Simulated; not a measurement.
**C4H12N···BF4 (tetramethylammonium tetrafluoroborate): density, localisation and related maps**

The calculation's input:

```
crystal:
  periodic: [false, false, false]
  atoms:
    - {symbol: C, position_ang: [-0.822131, -0.610930, -2.112454]}
    - {symbol: N, position_ang: [-0.294413, -0.221731, -0.768692]}
    - {symbol: C, position_ang: [1.110440, -0.745198, -0.600583]}
    - {symbol: C, position_ang: [-1.174071, -0.805209, 0.309584]}
    - {symbol: C, position_ang: [-0.280657, 1.281850, -0.645876]}
    - {symbol: H, position_ang: [-0.800084, -1.711959, -2.206361]}
    - {symbol: H, position_ang: [-1.861542, -0.248155, -2.211993]}
    - {symbol: H, position_ang: [-0.190335, -0.156079, -2.896978]}
    - {symbol: H, position_ang: [1.724147, -0.361401, -1.435793]}
    - {symbol: H, position_ang: [1.500745, -0.382610, 0.370069]}
    - {symbol: H, position_ang: [1.076156, -1.849231, -0.625599]}
    - {symbol: H, position_ang: [-2.178165, -0.352930, 0.220984]}
    - {symbol: H, position_ang: [-1.230233, -1.897967, 0.153328]}
    - {symbol: H, position_ang: [-0.721267, -0.572795, 1.292786]}
    - {symbol: H, position_ang: [-1.308000, 1.652074, -0.815333]}
    - {symbol: H, position_ang: [0.404823, 1.684879, -1.413329]}
    - {symbol: H, position_ang: [0.067287, 1.544031, 0.371719]}
    - {symbol: F, position_ang: [0.919914, -0.659916, 2.501006]}
    - {symbol: B, position_ang: [1.009795, 0.762363, 2.643332]}
    - {symbol: F, position_ang: [-0.295959, 1.293053, 2.397030]}
    - {symbol: F, position_ang: [1.484301, 1.123048, 3.882739]}
    - {symbol: F, position_ang: [1.859269, 1.234804, 1.590404]}
basis:
  gaussian: {orbitals: def2-TZVP, initial_orbitals: start.molden}
hamiltonian: {xc: pbe0, dispersion: d4}
scf: {omitted_lower_state_checks: [starts]}
output: {forces: true, orbitals: {seedname: orbitals}}
```

Run with:

```sh
dft run in.yaml --threads 4 --pin off --events-out ev --progress --plain --max-ram 6963MiB
```

Geometry: PBE-D4/def2-SVP; not at a stationary point (largest force 0.7 eV/Å).

All numbers below come from an electronic-structure code, RKS PBE0-D4/def2-TZVP.

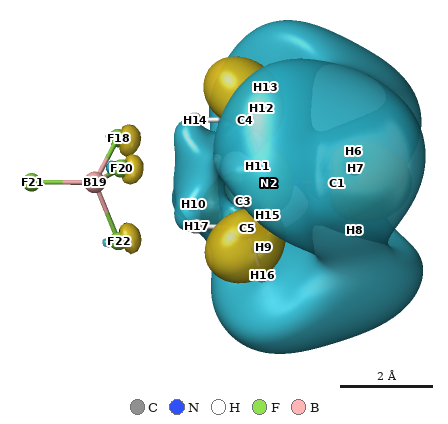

Figure 1. The LUMO at ±0.05 Å⁻³ᐟ² (yellow and cyan are the two phases), seen across its widest extent.

Where does this orbital lie, and at what energy?

It lies mainly on C1 (about 15 %), H8 (about 10 %), H7 (about 10 %), H6 (about 10 %), H13 (about 5 %), H15 (about 5 %) and H9 (about 5 %). Its energy is −0.35 eV.

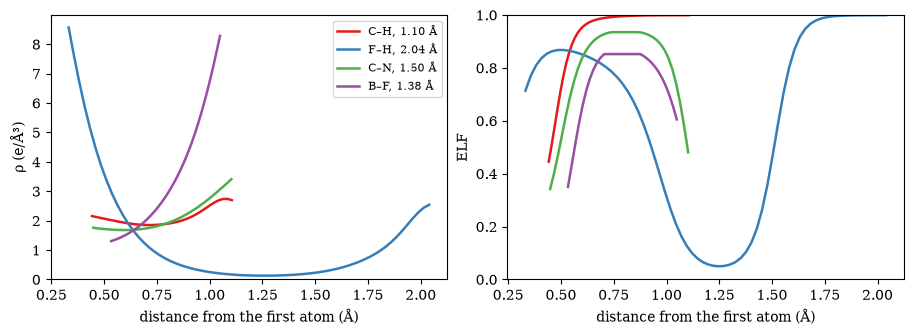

Figure 2. Electron density and ELF along straight lines between neighbouring atoms. The curves leave out the atomic cores.

What can be read from the curves?

C–H (1.10 Å): ρ is about 2 e/Å³ halfway; the ELF climbs to about 1 towards the hydrogen, as it does in any bond to H: an ordinary covalent bond to hydrogen.
F18···H14 (2.04 Å): the density falls to about 0.13 e/Å³ on the way; the ELF dips to about 0.05 between them.
C–N (1.50 Å): the density is about 1.8 e/Å³ at the midpoint; the ELF peaks at about 0.95 between the atoms, as expected for a covalent bond.
B–F (1.38 Å): the density is about 1.9 e/Å³ at the midpoint; the ELF peaks at about 0.85 between the atoms (a polar covalent bond).

Cost: the PBE0-D4/def2-TZVP single point behind this (22 atoms in its input) took 19 s of wall time on 4 threads of Arm Neoverse V2. The host was shared, and the program was a development build.
